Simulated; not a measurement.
# CH7GeN: the cost of one run

All numbers below are computed with an electronic-structure code (RKS B3LYP-D4/def2-SVP).

### Step 1. The system as given

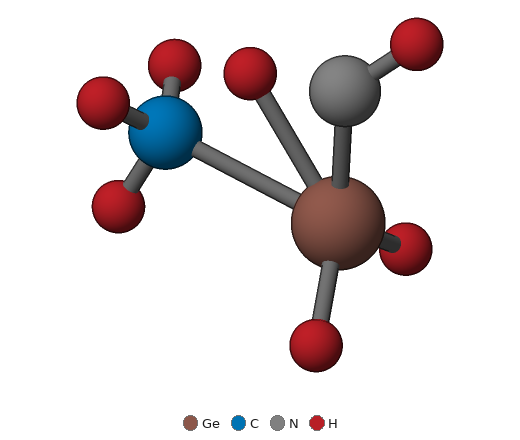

Start, viewed from a chosen angle; germanium brown, carbon blue, nitrogen grey, hydrogen red.

Structure file:

```xyz
10

Ge   -1.0198   -0.1613   -0.5138
C     1.1088    0.5246   -0.0921
N    -0.8285   -0.6902    1.1609
H     0.3998   -0.2748    0.8221
H    -0.9278   -1.0398   -1.7773
H    -1.9440    1.0102   -0.8890
H     1.2802    1.2077   -0.9312
H     1.8754   -0.2450   -0.2052
H     1.2991    1.1453    0.7866
H    -1.2432   -1.4768    1.6390
```

### Step 2. Pulling towards end A

Springs on the bonds that form and break draw the guess towards this end; the thresholds are loose.

Input file input.yaml:

```yaml
crystal:
  periodic: [false, false, false]
  atoms:
    - { symbol: Ge, position_ang: [-1.0198, -0.1613, -0.5138] }
    - { symbol: C, position_ang: [1.1088, 0.5246, -0.0921] }
    - { symbol: "N", position_ang: [-0.8285, -0.6902, 1.1609] }
    - { symbol: H, position_ang: [0.3998, -0.2748, 0.8221] }
    - { symbol: H, position_ang: [-0.9278, -1.0398, -1.7773] }
    - { symbol: H, position_ang: [-1.944, 1.0102, -0.889] }
    - { symbol: H, position_ang: [1.2802, 1.2077, -0.9312] }
    - { symbol: H, position_ang: [1.8754, -0.245, -0.2052] }
    - { symbol: H, position_ang: [1.2991, 1.1453, 0.7866] }
    - { symbol: H, position_ang: [-1.2432, -1.4768, 1.639] }
basis:
  gaussian: { orbitals: def2-SVP }
hamiltonian:
  xc: b3lyp
  dispersion: d4
relax:
  f_tol: 0.15
  max_steps: 25
  restrain:
    - { distance: [3, 1], at: 2.37, k: 30.0 }
    - { distance: [0, 1], at: 1.96, k: 30.0 }
    - { distance: [3, 2], at: 1.02, k: 30.0 }
```

Launch:

```sh
$ dft run input.yaml --threads 2 --pin off --max-ram 3072MiB --backend cpu --events-out ev --progress --plain --runs-dir out
```

What time and memory should one allow on 2 threads of Arm Neoverse N1, shared host?

About 33 s, with a peak of 0.2 GiB.
